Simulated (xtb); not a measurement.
# C2H7ClGeO (SMILES C[O][GeH2][CH2]Cl): GFN0-xTB

Aim: the energy change on altering one bond length of C2H7ClGeO at GFN0-xTB, from 2 runs. 

The calculation is run with xtb 6.7.1.

16 further runs of the same task are left out: 16 set aside as unsound or not needed.

### Step 1. The system as given

The species is C2H7ClGeO (12 atoms), meant as a singlet with charge 0. As SMILES, `C[O][GeH2][CH2]Cl`. Geometry: a GFN2-xTB relaxation, a rough one for these elements and not checked as a minimum. This is one conformer, not always the lowest.

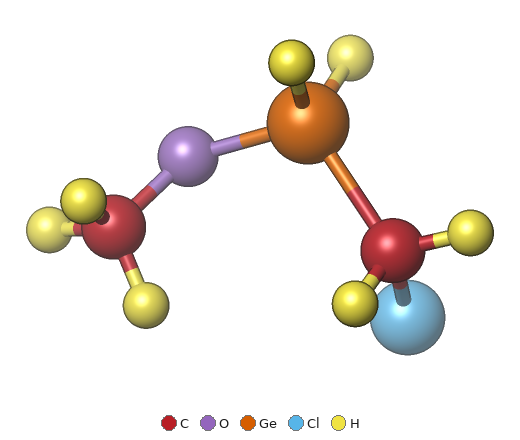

The structure, seen from a chosen angle (carbon red, oxygen purple, germanium orange, chlorine blue, hydrogen yellow).

### Step 2. Energy and gradient at GFN0-xTB

The input, xtb.inp:

```
$chrg 0
$spin 0
$end
```

The input, input.xyz:

```xyz
12
C2H7ClGeO
C     -1.25351     0.59086     1.36574
O     -0.21242     1.18386     0.61781
Ge     1.13857     0.37704    -0.13939
C      0.50041    -1.08486    -1.34312
Cl    -0.58667    -0.34001    -2.53423
H     -1.92986     1.39368     1.66177
H     -0.87203     0.09783     2.26365
H     -1.81010    -0.13782     0.77080
H      1.72171     1.53700    -0.87356
H      2.06361    -0.20237     0.91771
H      1.30623    -1.56426    -1.89140
H     -0.06595    -1.85095    -0.81578
```

Run with:

```console
$ xtb input.xyz --grad --json --input xtb.inp --gfn0 | tee run.log
```

The program printed:

```text
* xtb version 6.7.1
[...]
[WARNING] Please study the warnings concerning your input carefully
-1- prog_main_parseArguments: The use of '--gfn0' is discouraged, please use '--gfn 0' next time
########################################################################
[...]
          :  # basis functions                  46          :
[...]
          :  # electrons                        32          :
[...]
 Zeroth order Hamiltonian       ...        0 min,  0.001 sec ( 10.341%)
[...]
         ::                     SUMMARY                     ::
         :::::::::::::::::::::::::::::::::::::::::::::::::::::
         :: total energy             -17.713858856807 Eh    ::
         :: gradient norm              0.028371987671 Eh/a0 ::
         :: HOMO-LUMO gap              5.158225414711 eV    ::
         ::.................................................::
         :: H0 energy                -17.701945409055 Eh    ::
         :: repulsion energy           0.135119395741 Eh    ::
         :: electrostat energy        -0.131099876967 Eh    ::
         :: -> Gsolv                   0.000000000000 Eh    ::
         ::    -> Gsasa                0.000000000000 Eh    ::
         ::    -> Gshift               0.000000000000 Eh    ::
         :: dispersion energy         -0.003312888018 Eh    ::
         :: short-range corr.         -0.012620078507 Eh    ::
         :: add. restraining           0.000000000000 Eh    ::
         :: total charge               0.000000000000 e     ::
         :::::::::::::::::::::::::::::::::::::::::::::::::::::
[...]
        16        2.0000           -0.4139471             -11.2641 (HOMO)
        17                         -0.2243858              -6.1058 (LUMO)
[...]
     #   Z          covCN         q      C6AA      α(0)
     1   6 C        3.667    -0.034    23.932     7.093
     2   8 O        1.630    -0.483    22.381     6.399
     3  32 Ge       3.708     0.701   172.430    23.422
     4   6 C        3.619    -0.336    31.386     8.163
     5  17 Cl       1.017    -0.191   103.144    15.525
     6   1 H        0.924     0.104     1.748     2.068
     7   1 H        0.924     0.069     2.096     2.264
     8   1 H        0.924     0.084     1.937     2.177
     9   1 H        0.940    -0.077     4.810     3.429
    10   1 H        0.933    -0.109     5.900     3.798
    11   1 H        0.925     0.134     1.506     1.919
    12   1 H        0.925     0.138     1.475     1.899
[...]
          | TOTAL ENERGY              -17.713858856807 Eh   |
          | GRADIENT NORM               0.028371987671 Eh/α |
          | HOMO-LUMO GAP               5.158225414711 eV   |
           -------------------------------------------------
[...]
```

Standard error:

```text
normal termination of xtb
```

It took 0.08 s on 1 thread of AMD EPYC 7R13 (Zen 3), shared host.

### Step 3. The distorted shape at the same level

The input, start.xyz:

```xyz
12
C2H7ClGeO
C     -1.09042     0.47912     1.54443
O     -0.04933     1.07212     0.79650
Ge     1.30166     0.26530     0.03930
C      0.66350    -1.19660    -1.16443
Cl    -0.58667    -0.34001    -2.53423
H     -1.76677     1.28194     1.84046
H     -0.70894    -0.01391     2.44234
H     -1.64701    -0.24956     0.94949
H      1.88480     1.42526    -0.69487
H      2.22670    -0.31411     1.09640
H      1.46932    -1.67600    -1.71271
H      0.09714    -1.96269    -0.63709
```

Run with:

```console
$ xtb --grad -c 0 --gfn 0 -P 1 -- start.xyz | tee out.txt
```

The program printed:

```text
* xtb version 6.7.1
[...]
          :  # basis functions                  46          :
[...]
          :  # electrons                        32          :
[...]
 Zeroth order Hamiltonian       ...        0 min,  0.001 sec (  9.750%)
[...]
         ::                     SUMMARY                     ::
         :::::::::::::::::::::::::::::::::::::::::::::::::::::
         :: total energy             -17.701298245024 Eh    ::
         :: gradient norm              0.062885101347 Eh/a0 ::
         :: HOMO-LUMO gap              3.438439849424 eV    ::
         ::.................................................::
         :: H0 energy                -17.683430868411 Eh    ::
         :: repulsion energy           0.131271037736 Eh    ::
         :: electrostat energy        -0.133234648514 Eh    ::
         :: -> Gsolv                   0.000000000000 Eh    ::
         ::    -> Gsasa                0.000000000000 Eh    ::
         ::    -> Gshift               0.000000000000 Eh    ::
         :: dispersion energy         -0.003283687328 Eh    ::
         :: short-range corr.         -0.012620078507 Eh    ::
         :: add. restraining           0.000000000000 Eh    ::
         :: total charge               0.000000000000 e     ::
         :::::::::::::::::::::::::::::::::::::::::::::::::::::
[...]
        16        2.0000           -0.4178577             -11.3705 (HOMO)
        17                         -0.2914974              -7.9320 (LUMO)
[...]
     #   Z          covCN         q      C6AA      α(0)
     1   6 C        3.667    -0.035    23.957     7.097
     2   8 O        1.630    -0.479    22.288     6.385
     3  32 Ge       3.608     0.700   172.929    23.484
     4   6 C        3.533    -0.349    32.602     8.452
     5  17 Cl       0.830    -0.206   103.557    15.555
     6   1 H        0.924     0.107     1.722     2.052
     7   1 H        0.924     0.071     2.075     2.253
     8   1 H        0.924     0.087     1.907     2.159
     9   1 H        0.940    -0.073     4.693     3.387
    10   1 H        0.933    -0.107     5.797     3.765
    11   1 H        0.925     0.140     1.464     1.892
    12   1 H        0.925     0.143     1.438     1.875
[...]
          | TOTAL ENERGY              -17.701298245024 Eh   |
          | GRADIENT NORM               0.062885101347 Eh/α |
          | HOMO-LUMO GAP               3.438439849424 eV   |
           -------------------------------------------------
[...]
```

Standard error:

```text
normal termination of xtb
```

Run time: 0.094 s. Hardware: 1 thread of AMD EPYC 7R13 (Zen 3), shared host.

### Step 4. What came out

Level: GFN0-xTB.

```
                                                          quantity         value
                                         first shape: total energy  -17.71386 Eh
                                        first shape: dipole moment        2.54 D
                                          first shape: HOMO energy     -11.26 eV
                                          first shape: LUMO energy      -6.11 eV
                                        first shape: HOMO–LUMO gap       5.16 eV
                                    first shape: dispersion energy  -8.70 kJ/mol
                             first shape: largest force on an atom    0.810 eV/Å
                       first shape: mean polarisability (D4 model)    78.2 bohr³
                                     distorted shape: total energy  -17.70130 Eh
                                    distorted shape: dipole moment        3.28 D
                                      distorted shape: HOMO energy     -11.37 eV
                                      distorted shape: LUMO energy      -7.93 eV
                                    distorted shape: HOMO–LUMO gap       3.44 eV
                                distorted shape: dispersion energy  -8.62 kJ/mol
                         distorted shape: largest force on an atom    2.492 eV/Å
                   distorted shape: mean polarisability (D4 model)    78.4 bohr³
energy change with the C4–Cl5 bond stretched from 1.776 to 2.043 Å      0.342 eV
```

With the C4–Cl5 bond stretched from 1.776 to 2.043 Å the energy rises by 0.34 eV (7.9 kcal/mol). The first shape isn't relaxed at this level, so the change isn't measured from a minimum. The largest force (first shape) is 0.81 eV/Å: the shape isn't a stationary point for this species at this level.
